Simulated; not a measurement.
# ReHg: from a guess to a relaxed structure, part 2 of 2

The task: take a trial cell of ReHg to zero force and stress.

DFT PBE, scalar-relativistic, plane waves, PAW. Earlier steps stand in the parts before.

### Step 4. Spin check on a coarse mesh

The input, input.yaml:

```yaml
crystal:
  lattice:
    - [3.253586618, 0.0, 0.0]
    - [0.0, 3.253586618, 0.0]
    - [0.0, 0.0, 3.253586618]
  atoms:
    - { symbol: Re, position: [0.5, 0.5, 0.5], spin: 1.0 }
    - { symbol: Hg, position: [0.0, 0.0, 0.0] }
basis:
  ecutwfc: 420
kpoints:
  mp_grid: { grid: [6, 6, 6] }
hamiltonian:
  xc: pbe
scf:
  occupations: { method: gaussian, width: 0.1 }
  lower_state_search: "off"
output:
  forces: true
  stress: true
  eigenvalues: true
  populations: true
magnetization:
  spin_polarized: true
```

Run with:

```
dft run input.yaml --threads 1 --pin off --max-ram 2048MiB --backend cpu --events-out ev --progress --plain --runs-dir out
```

Standard output (excerpt; [...] marks lines left out):

```text
[...]
SCF converged after 19 iterations
Magnetization: 0.0001 μB (17.5000 up, 17.5000 down)
Absolute magnetization: 0.0001 μB (∫|ρ↑−ρ↓|, with the PAW one-centre terms)
Spin contamination: 0.0000 ħ² per cell (⟨S²⟩ above its minimum at these occupations)
Per-site moments (μB) at R_I (Å): [(5.2926449297506536e-5, 1.162296574147952), (4.78330612626691e-6, 1.162296574147952)]
Free energy (F): -24678.943080 eV
[...]
E sigma→0 (E₀):  -24678.934525 eV
Entropy (-TS):   -0.017109 eV (-8.555 meV/atom)
Fermi energy:    21.291404 eV
[...]
--- Forces (eV/Å), atoms counted from 1 ---
  atom   1  Re     0.00000000     0.00000000    -0.00000000
  atom   2  Hg    -0.00000000     0.00000000    -0.00000000
[...]
--- Stress (GPa, compression-positive) ---
       -0.081991       0.000000       0.000000
       -0.000000      -0.081991       0.000000
        0.000000      -0.000000      -0.081991
  P = ⅓ Tr σ = -0.0820 GPa (-0.820 kbar)
--- Band table (eV; the first three rows and the last of 40) ---
  k-point 0 ↑: bands = ["-94.4276", "-58.8394", "-42.8425", "-42.8425", "-42.8425", "-20.6749", "-20.6749", "-20.6749", "10.5553", "12.3813", "12.3813", "13.8003", "13.8003", "13.8003", "19.3671", "19.3671", "22.1429", "22.1429", "22.1429", "26.7737", "26.7737", "26.7737"]
[...]
--- Löwdin populations: 2 sites ---
  site symbol       q [e]    m [muB]
     0     Re     15.3955     0.0001
     1     Hg     18.9966     0.0000
  spilling = 0.017370 (of n_electrons = 35.000000)
```

Run time: 4 s. Hardware: 1 thread of Arm Neoverse V1, shared host; peak memory 0.29 GiB.

Per atom:

```csv
atom,Löwdin electrons
Re1,15.40
Hg2,19.00
```

The Löwdin counts miss 0.61 of the 35 electrons, which the atomic orbitals do not span, so they are no charges.

The same cell is solved with trial moments on Re. The largest site moment that stays is 0.00 μB and the cell's total 0.00 μB. The workflow keeps spin only above 0.25 μB on a site, so the next run goes without spin.

### Step 5. Final relaxation

The end of the coarse run is made exact in the group found at a tolerance of 0.06 Å and reduced to its primitive cell.

The input, input.yaml:

```yaml
crystal:
  lattice:
    - [3.253586618, 0.0, 0.0]
    - [0.0, 3.253586618, 0.0]
    - [0.0, 0.0, 3.253586618]
  atoms:
    - { symbol: Re, position: [0.5, 0.5, 0.5] }
    - { symbol: Hg, position: [0.0, 0.0, 0.0] }
basis:
  ecutwfc: 420
kpoints:
  mp_grid: { grid: [18, 18, 18] }
hamiltonian:
  xc: pbe
scf:
  occupations: { method: gaussian, width: 0.1 }
output:
  forces: true
  stress: true
  eigenvalues: true
  write_density: true
  write_potential: true
  elf: true
  volumetric_format: npy
relax:
  adjacent_minimum: "off"
  f_tol: 0.01
  max_steps: 80
  cell: { stress_tol: 0.05 }
```

Run with:

```
dft run input.yaml --threads 1 --pin off --max-ram 2048MiB --backend cpu --events-out ev --progress --plain --runs-dir out
```

Standard output:

```text
Warning: RAYON_NUM_THREADS=1 ignored (pool sized by the plan → 1); use --threads N
[... 9 set-up lines as earlier in the session ...]
Crystal: 2 atoms, lattice volume = 34.442 Å³
Basis set: ecut = 420 eV, 691 PW (Γ), exchange–correlation on 48×48×48 points (8 copies of the dense FFT grid, shifted against one another)
Bands: 22, of which v1, the nominal top of the filled ones, is band 18 counted from 1 (17 counted from 0)
[... 1 set-up line as earlier in the session ...]
Space group: Pm-3m (ITA 221), of the structure as read, at distance tolerance 3.3e-5 Å
k-points: 220 of 5832
[... 8 set-up lines as earlier in the session ...]
SCF iter   1: F=—  HF=-24679.007027 eV  |F-HF|=—  |Δ(HF+E_count)|=         —  Δρ=1.09e-2  dr2=3.28e-2  ethr=1.77e-3  ⟨swp⟩=4.6  Hψ=17981  notcnv=0
preconditioner: auto → Kerker (q_TF=auto, 2.736 Å⁻¹)  [metal: Δε(μ)=0.008 eV  Ē_g=9.650 eV  σ=0.100 eV  W_gap=0.04  n_scr=18 (ndim 8)  ℏωp=27.6 eV  f_vac=0.000  D(μ)=1.51/eV (n_scr^D=18)]
SCF iter   2: F=—  HF=-24679.002307 eV  |F-HF|=—  |Δ(HF+E_count)|=   4.72e-3  Δρ=5.49e-3  dr2=5.75e-3  ethr=9.36e-5  ⟨swp⟩=1.0  Hψ=6605  notcnv=0
SCF iter   3: F=—  HF=-24679.001510 eV  |F-HF|=—  |Δ(HF+E_count)|=   7.97e-4  Δρ=1.18e-3  dr2=1.84e-4  ethr=1.64e-5  ⟨swp⟩=2.0  Hψ=5492  notcnv=0
SCF iter   4: F=—  HF=-24679.001526 eV  |F-HF|=—  |Δ(HF+E_count)|=   1.62e-5  Δρ=1.62e-4  dr2=6.09e-6  ethr=5.26e-7  ⟨swp⟩=1.0  Hψ=4801  notcnv=0
SCF iter   5: F=—  HF=-24679.001530 eV  |F-HF|=—  |Δ(HF+E_count)|=   3.51e-6  Δρ=4.28e-5  dr2=2.98e-7  ethr=1.74e-8  ⟨swp⟩=2.3  Hψ=6531  notcnv=0
SCF iter   6: F=-24679.001530 eV  HF=-24679.001530 eV  |F-HF|=1.04e-8  |Δ(HF+E_count)|=   7.11e-8  Δρ=6.46e-6  dr2=1.73e-8  ethr=2.86e-10  ⟨swp⟩=8.4  Hψ=28829  notcnv=0
SCF 1 converged in 6 iterations: F = -24679.001530 eV  dr2 = 1.73e-8
relax step   1: F+E_penalty+E_count = -24679.00152972 eV  Δ(F+E_penalty+E_count) = +0.000e0 eV  max|allowed force component| = 6.311e-30 eV/Å  Δτ_max = 0.0000 Å  P = -0.744 GPa  Ω = 34.442 Å³  (6 SCF iters, dr2 threshold 1.00e-7 eV, accepted)
Crystal: 2 atoms, lattice volume = 33.986 Å³
[... 2 set-up lines as earlier in the session ...]
iter 1 solved again at ethr=5.16e-6 eV; its pass at ethr=3.10e-3 eV (dr2=1.81e-3 eV) is discarded
SCF iter   1: F=—  HF=-24679.000606 eV  |F-HF|=—  |Δ(HF+E_count)|=         —  Δρ=1.66e-3  dr2=1.81e-3  ethr=5.16e-6  ⟨swp⟩=1.2  Hψ=23547  notcnv=0
preconditioner: auto → none  [metal: Δε(μ)=0.008 eV  Ē_g=9.685 eV  σ=0.100 eV  W_gap=0.04  n_scr=6 (ndim 8)  ℏωp=27.8 eV  f_vac=0.000  D(μ)=1.50/eV (n_scr^D=18)]
SCF iter   2: F=—  HF=-24679.000146 eV  |F-HF|=—  |Δ(HF+E_count)|=   4.60e-4  Δρ=4.32e-4  dr2=7.71e-5  ethr=5.16e-6  ⟨swp⟩=2.0  Hψ=6339  notcnv=0
SCF iter   3: F=—  HF=-24679.000124 eV  |F-HF|=—  |Δ(HF+E_count)|=   2.23e-5  Δρ=1.18e-4  dr2=4.53e-6  ethr=2.20e-7  ⟨swp⟩=2.1  Hψ=5745  notcnv=0
iter 4 did not close the SCF: its close was put off for the readings that it lacked (scf_convergence_deferred on its scf_iter line)
SCF iter   4: F=-24679.000123 eV  HF=-24679.000123 eV  |F-HF|=2.02e-8  |Δ(HF+E_count)|=   1.26e-6  Δρ=1.88e-5  dr2=4.01e-8  ethr=1.29e-8  ⟨swp⟩=2.5  Hψ=7622  notcnv=0
iter 5 did not close the SCF: its close was put off for the readings that it lacked (scf_convergence_deferred on its scf_iter line)
SCF iter   5: F=-24679.000123 eV  HF=-24679.000123 eV  |F-HF|=1.49e-10  |Δ(HF+E_count)|=   2.46e-8  Δρ=3.89e-6  dr2=2.80e-9  ethr=1.15e-10  ⟨swp⟩=2.6  Hψ=8813  notcnv=0
SCF iter   6: F=-24679.000123 eV  HF=-24679.000123 eV  |F-HF|=0.00e0  |Δ(HF+E_count)|=   1.22e-9  Δρ=1.80e-7  dr2=3.10e-12  ethr=8.00e-12  ⟨swp⟩=4.5  Hψ=22868  notcnv=0
SCF 2 converged in 6 iterations: F = -24679.000123 eV  dr2 = 3.10e-12
relax step   2: F+E_penalty+E_count = -24679.00012278 eV  Δ(F+E_penalty+E_count) = +1.407e-3 eV  max|allowed force component| = 3.287e-30 eV/Å  Δτ_max = 0.0000 Å  P = +1.959 GPa  Ω = 33.986 Å³  energy of the carried Pulay correction = +2.685e-4 eV  (6 SCF iters, dr2 threshold 2.00e-7 eV, rejected (line search))
Crystal: 2 atoms, lattice volume = 34.315 Å³
iter 1 solved again at ethr=2.30e-6 eV; its pass at ethr=3.10e-3 eV (dr2=8.06e-4 eV) is discarded
SCF iter   1: F=—  HF=-24679.002153 eV  |F-HF|=—  |Δ(HF+E_count)|=         —  Δρ=1.20e-3  dr2=9.64e-4  ethr=2.30e-6  ⟨swp⟩=2.3  Hψ=22984  notcnv=0
preconditioner: auto → Kerker (q_TF=auto, 2.737 Å⁻¹)  [metal: Δε(μ)=0.005 eV  Ē_g=9.637 eV  σ=0.100 eV  W_gap=0.03  n_scr=18 (ndim 8)  ℏωp=27.6 eV  f_vac=0.000  D(μ)=1.51/eV (n_scr^D=18)]
SCF iter   2: F=—  HF=-24679.001944 eV  |F-HF|=—  |Δ(HF+E_count)|=   2.10e-4  Δρ=4.90e-4  dr2=1.59e-4  ethr=2.30e-6  ⟨swp⟩=2.2  Hψ=6720  notcnv=0
SCF iter   3: F=—  HF=-24679.001901 eV  |F-HF|=—  |Δ(HF+E_count)|=   4.24e-5  Δρ=1.96e-4  dr2=1.12e-5  ethr=4.55e-7  ⟨swp⟩=2.2  Hψ=6358  notcnv=0
SCF iter   4: F=—  HF=-24679.001907 eV  |F-HF|=—  |Δ(HF+E_count)|=   6.05e-6  Δρ=2.84e-5  dr2=1.97e-7  ethr=3.21e-8  ⟨swp⟩=2.5  Hψ=8354  notcnv=0
SCF iter   5: F=—  HF=-24679.001905 eV  |F-HF|=—  |Δ(HF+E_count)|=   2.29e-6  Δρ=7.93e-6  dr2=1.81e-8  ethr=5.62e-10  ⟨swp⟩=3.0  Hψ=7040  notcnv=0
SCF iter   6: F=—  HF=-24679.001905 eV  |F-HF|=—  |Δ(HF+E_count)|=   1.96e-9  Δρ=1.17e-6  dr2=4.04e-10  ethr=5.17e-11  ⟨swp⟩=2.2  Hψ=7669  notcnv=0
SCF iter   7: F=—  HF=-24679.001905 eV  |F-HF|=—  |Δ(HF+E_count)|=  2.55e-11  Δρ=3.11e-7  dr2=3.23e-11  ethr=1.15e-12  ⟨swp⟩=2.5  Hψ=8214  notcnv=0
SCF iter   8: F=-24679.001905 eV  HF=-24679.001905 eV  |F-HF|=0.00e0  |Δ(HF+E_count)|=  7.28e-12  Δρ=4.11e-8  dr2=3.57e-13  ethr=1.00e-12  ⟨swp⟩=5.0  Hψ=18482  notcnv=0
SCF 3 converged in 8 iterations: F = -24679.001905 eV  dr2 = 3.57e-13
relax step   3: F+E_penalty+E_count = -24679.00190490 eV  Δ(F+E_penalty+E_count) = -3.752e-4 eV  max|allowed force component| = 3.287e-30 eV/Å  Δτ_max = 0.0000 Å  P = -0.015 GPa  Ω = 34.315 Å³  energy of the carried Pulay correction = +7.426e-5 eV  (8 SCF iters, accepted)
[... 1 set-up line as earlier in the session ...]
iter 1 solved again at ethr=1.20e-8 eV; its pass at ethr=3.10e-3 eV (dr2=4.18e-6 eV) is discarded
SCF iter   1: F=—  HF=-24679.001824 eV  |F-HF|=—  |Δ(HF+E_count)|=         —  Δρ=1.30e-5  dr2=9.35e-9  ethr=1.20e-8  ⟨swp⟩=3.0  Hψ=31137  notcnv=0
preconditioner: auto → Kerker (q_TF=auto, 2.737 Å⁻¹)  [metal: Δε(μ)=0.007 eV  Ē_g=9.622 eV  σ=0.100 eV  W_gap=0.04  n_scr=18 (ndim 8)  ℏωp=27.6 eV  f_vac=0.000  D(μ)=1.51/eV (n_scr^D=18)]
SCF iter   2: F=—  HF=-24679.001827 eV  |F-HF|=—  |Δ(HF+E_count)|=   3.01e-6  Δρ=6.79e-6  dr2=2.36e-9  ethr=2.67e-11  ⟨swp⟩=2.2  Hψ=8350  notcnv=0
SCF iter   3: F=—  HF=-24679.001827 eV  |F-HF|=—  |Δ(HF+E_count)|=  9.50e-10  Δρ=5.89e-7  dr2=2.34e-11  ethr=6.74e-12  ⟨swp⟩=2.9  Hψ=10010  notcnv=0
SCF iter   4: F=-24679.001827 eV  HF=-24679.001827 eV  |F-HF|=3.64e-12  |Δ(HF+E_count)|=  2.18e-11  Δρ=6.94e-8  dr2=5.76e-13  ethr=1.00e-12  ⟨swp⟩=5.1  Hψ=19301  notcnv=0
SCF 4 converged in 4 iterations: F = -24679.001827 eV  dr2 = 5.76e-13
relax step   4: F+E_penalty+E_count = -24679.00182688 eV  Δ(F+E_penalty+E_count) = +7.801e-5 eV  max|allowed force component| = 3.944e-30 eV/Å  Δτ_max = 0.0000 Å  P = -0.014 GPa  Ω = 34.315 Å³  stress off target by 1.42e-2 GPa  SCF on the basis re-selected at this cell (its energy is not comparable with the rows above)  (4 SCF iters)
basis re-selected at this cell: Δ(F+E_penalty+E_count) = +7.801e-5 eV, ΔP = +0.001 GPa vs the last step (what re-selecting the basis moved, of the pressure what is left beyond the Pulay correction that the steps carried, after the strain that the cell walked since its last selection, with what the two solves' SCF thresholds leave and, on support functions, any second-order correction that the steps lacked; it is no measure of the basis error at this ecutwfc). This SCF's stress stands 1.42e-2 GPa from its target on what of the cell is left free (relax.cell.stress_tol is 5.00e-2 GPa) and its largest allowed force component is 3.94e-30 eV/Å (relax.f_tol is 1.00e-2 eV/Å): within both
SCF converged after 4 iterations
Free energy (F): -24679.001827 eV
Harris-Foulkes:  -24679.001827 eV  (|F-HF|=3.64e-12)
Internal energy: -24678.994260 eV  (E = F + TS)
E sigma→0 (E₀):  -24678.998044 eV
Entropy (-TS):   -0.007566 eV (-3.783 meV/atom)
Fermi energy:    21.311903 eV
--- Per-component energies (eV) ---
  E_band       = -387.413057
  E_kinetic    = 1141.511208
  E_local      = -2939.159984  (includes V_loc(G=0)·N_el)
  E_nonlocal   = 120.905897
  E_hartree    = 1217.511334
  E_xc         = -623.504347
  E_vxc        = -565.650073  (∫ρ·V_xc dr)
  E_paw        = -18601.235299  (= ΣΔE_a)
  E_vpaw       = -580.043586  (= ΣTr[D̂ρ^β])
  E_aug_tail   = 0.000826  (compensation charges beyond the density's cutoff)
  E_ewald      = -4995.023895
  E_smearing   = -0.007566  (= −TS)
  E_closure    = 0.000000  (closes the sum)
  Σ components = -24679.001827   (vs F -24679.001827, Δ=0.00e0)
--- Forces (eV/Å), atoms counted from 1 ---
  atom   1  Re     0.00000000     0.00000000     0.00000000
  atom   2  Hg     0.00000000     0.00000000     0.00000000
  max |Σ_I F_I| component: 1.31e-29 eV/Å
--- Stress (GPa, compression-positive) ---
       -0.014160      -0.000000       0.000000
       -0.000000      -0.014160      -0.000000
        0.000000      -0.000000      -0.014160
  P = ⅓ Tr σ = -0.0142 GPa (-0.142 kbar)
--- Band table (eV; the first three rows and the last of 220) ---
  k-point 0: bands = ["-94.3626", "-58.7356", "-42.7774", "-42.7774", "-42.7774", "-20.5713", "-20.5713", "-20.5713", "10.6165", "12.4387", "12.4387", "13.8658", "13.8658", "13.8658", "19.4662", "19.4662", "22.2499", "22.2499", "22.2499", "26.8773", "26.8773", "26.8773"]
  k-point 1: bands = ["-94.3626", "-58.7355", "-42.7779", "-42.7774", "-42.7774", "-20.5750", "-20.5711", "-20.5711", "10.6761", "12.4528", "12.4695", "13.8588", "13.8588", "13.8732", "19.4377", "19.4797", "22.1199", "22.1199", "22.2312", "26.4887", "27.0813", "27.0813"]
  k-point 2: bands = ["-94.3625", "-58.7352", "-42.7793", "-42.7772", "-42.7772", "-20.5857", "-20.5704", "-20.5704", "10.8528", "12.4943", "12.5605", "13.8387", "13.8387", "13.8945", "19.3551", "19.5084", "21.7900", "21.7900", "22.1773", "25.6163", "27.6331", "27.6331"]
  k-point 219: bands = ["-94.3616", "-58.7245", "-42.7915", "-42.7915", "-42.7915", "-20.6691", "-20.6691", "-20.6691", "13.0093", "13.0093", "13.0093", "14.7671", "14.7671", "17.2445", "17.2445", "17.2445", "21.5320", "23.0333", "23.0333", "26.5948", "27.6647", "27.6647"]
--- Relaxed structure (3 steps of the walk, 2 accepted, 1 SCFs on fresh bases) ---
  F+E_penalty+E_count = -24679.00182688 eV   max|allowed force component| = 3.944e-30 eV/Å   (the final SCF, on the basis selected at the relaxed cell)
  cell:  # Å, volume = 34.3153 Å³
    - [3.2495945484754474, -1.2037062152420224e-35, -3.611118645726067e-35]
    - [4.012354050806741e-36, 3.2495945484754474, 0.0]
    - [-2.0061770254033705e-35, 0.0, 3.2495945484754474]
  atoms:
    - { symbol: Re, position: [0.5, 0.5, 0.5] }
    - { symbol: Hg, position: [-1.1215975412048727e-48, 5.607987706024364e-49, -5.607987706024364e-49] }
```

It took 35 s on 1 thread of Arm Neoverse V1, shared host; peak memory 0.43 GiB.

Relaxation path:

```
step  energy from step 1 (eV/cell)  largest force component (eV/Å)  pressure (GPa)  volume (Å³)
   1                        0.0000                          0.0000           -0.74        34.44
   2                        0.0014                          0.0000            1.96        33.99
   3                       -0.0004                          0.0000           -0.01        34.32
   4                       -0.0003                          0.0000           -0.01        34.32
```

Step 1 is the start. Step 4 repeats the geometry before it on a plane-wave basis chosen anew for that cell, so its energy need not be comparable with the rows above. Step 2 was tried and not accepted.

|  | before | after | change |
| --- | --- | --- | --- |
| a (Å) | 3.254 | 3.250 | -0.1 % |
| b (Å) | 3.254 | 3.250 | -0.1 % |
| c (Å) | 3.254 | 3.250 | -0.1 % |
| volume (Å³/atom) | 17.22 | 17.16 | -0.4 % |
| shortest distance (Å) | 2.818 | 2.814 | -0.1 % |
| space group (0.01 Å) | Pm-3m | Pm-3m | same |

The run keeps the 48 symmetry operations of the start, so it could not have lowered the symmetry.

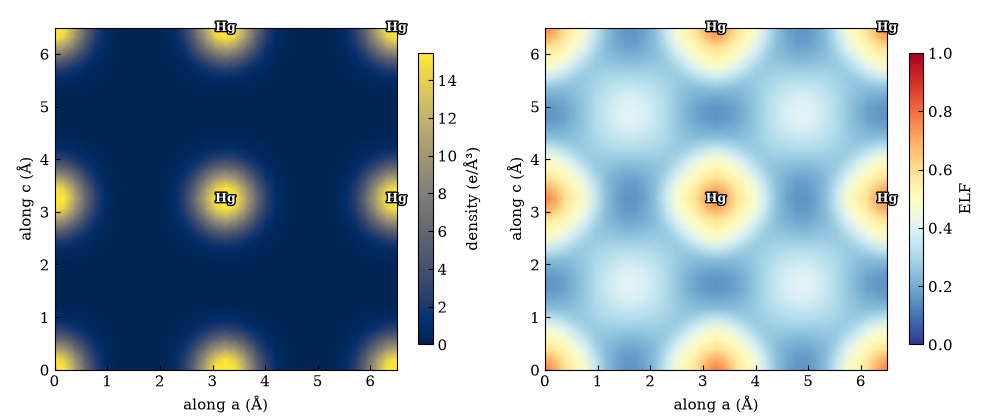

Density (left) and ELF (right) in a lattice plane of the grid's cell (edges 3.25 and 3.25 Å, at 0.000 of the third edge), which holds Hg. Only atoms in the plane are labelled; the density scale stops at 15.44 e/Å³. Both are smooth fields of the valence electrons: close to the nuclei they are not physical.

### Step 6. Changed: preconditioner ldos

The input, input.yaml:

```yaml
crystal:
  lattice:
    - [3.2495945485, 0.0, 0.0]
    - [0.0, 3.2495945485, 0.0]
    - [0.0, 0.0, 3.2495945485]
  atoms:
    - { symbol: Re, position: [0.5, 0.5, 0.5] }
    - { symbol: Hg, position: [0.0, 0.0, 0.0] }
basis:
  ecutwfc: 420
kpoints:
  mp_grid: { grid: [18, 18, 18] }
hamiltonian:
  xc: pbe
scf:
  occupations: { method: gaussian, width: 0.1 }
  mixing: { preconditioner: ldos }
output:
  forces: true
  eigenvalues: true
  stress: true
```

Run with:

```
dft run input.yaml --threads 1 --pin off --max-ram 2048MiB --backend cpu --events-out ev --progress --plain --runs-dir out
```

Standard output (excerpt; [...] marks lines left out):

```text
Warning: RAYON_NUM_THREADS=1 ignored (pool sized by the plan → 1); use --threads N
[...]
[... 4 set-up lines as earlier in the session ...]
[...]
Crystal: 2 atoms, lattice volume = 34.315 Å³
Basis set: ecut = 420 eV, 691 PW (Γ), exchange–correlation on 48×48×48 points (8 copies of the dense FFT grid, shifted against one another)
Bands: 22, of which v1, the nominal top of the filled ones, is band 18 counted from 1 (17 counted from 0)
[... 1 set-up line as earlier in the session ...]
Space group: Pm-3m (ITA 221), of the structure as read, at distance tolerance 3.2e-5 Å
k-points: 220 of 5832
[...]
SCF iter   1: F=—  HF=-24679.007646 eV  |F-HF|=—  |Δ(HF+E_count)|=         —  Δρ=1.10e-2  dr2=3.39e-2  ethr=1.77e-3  ⟨swp⟩=4.6  Hψ=18012  notcnv=0
[...]
SCF iter   6: F=-24679.001827 eV  HF=-24679.001827 eV  |F-HF|=1.01e-9  |Δ(HF+E_count)|=   8.35e-8  Δρ=3.37e-6  dr2=3.11e-9  ethr=2.86e-10  ⟨swp⟩=5.6  Hψ=19907  notcnv=0
[...]
SCF converged after 6 iterations
Free energy (F): -24679.001827 eV
[...]
E sigma→0 (E₀):  -24678.998044 eV
Entropy (-TS):   -0.007566 eV (-3.783 meV/atom)
Fermi energy:    21.311931 eV
[...]
--- Forces (eV/Å), atoms counted from 1 ---
  atom   1  Re     0.00000000     0.00000000     0.00000000
  atom   2  Hg    -0.00000000    -0.00000000    -0.00000000
[...]
--- Stress (GPa, compression-positive) ---
       -0.014075       0.000000       0.000000
       -0.000000      -0.014075       0.000000
        0.000000       0.000000      -0.014075
  P = ⅓ Tr σ = -0.0141 GPa (-0.141 kbar)
--- Band table (eV; the first three rows and the last of 220) ---
  k-point 0: bands = ["-94.3626", "-58.7355", "-42.7774", "-42.7774", "-42.7774", "-20.5712", "-20.5712", "-20.5712", "10.6165", "12.4387", "12.4387", "13.8658", "13.8658", "13.8658", "19.4662", "19.4662", "22.2499", "22.2499", "22.2499", "26.8773", "26.8773", "26.8773"]
[...]
```

Wall time 7 s (1 thread of Arm Neoverse V1, shared host); peak memory 0.4 GiB.

```csv
run,ending,energy change,pressure (GPa),gap (eV),force (eV/Å),cycles,time
step 5,converged,0,0.0,0.00,0.00,-,35 s
variant,converged,0.0 meV/atom,0.0,0.00,0.00,6,7 s
```

With the changed mixing the energy agrees within 0.5 meV/atom.

### Step 7. Outcome

This closing draws on all 2 parts. Changes of volume or cell count from the first structure of part 1.

| quantity | value |
| --- | --- |
| symmetry at the end (tolerance 0.05 Å) | space group Pm-3m (No. 221) |
| conventional cell | a = 3.250 Å, b = 3.250 Å, c = 3.250 Å, α = 90.00°, β = 90.00°, γ = 90.00° |
| volume | 17.16 Å³/atom |
| energy over the elements | +1.26 eV/atom |
| gap on the mesh | none (metal) |

**Reading.** The space group Pm-3m (No. 221) is kept, and the volume per atom shrinks by 30.4 % from the first guess. With a positive formation energy it can't be a ground state. No finished test with a distortion of lower symmetry is shown, so the end may be a saddle point. The runs treat Hg, Re without spin-orbit coupling. Other magnetic orders were not searched.
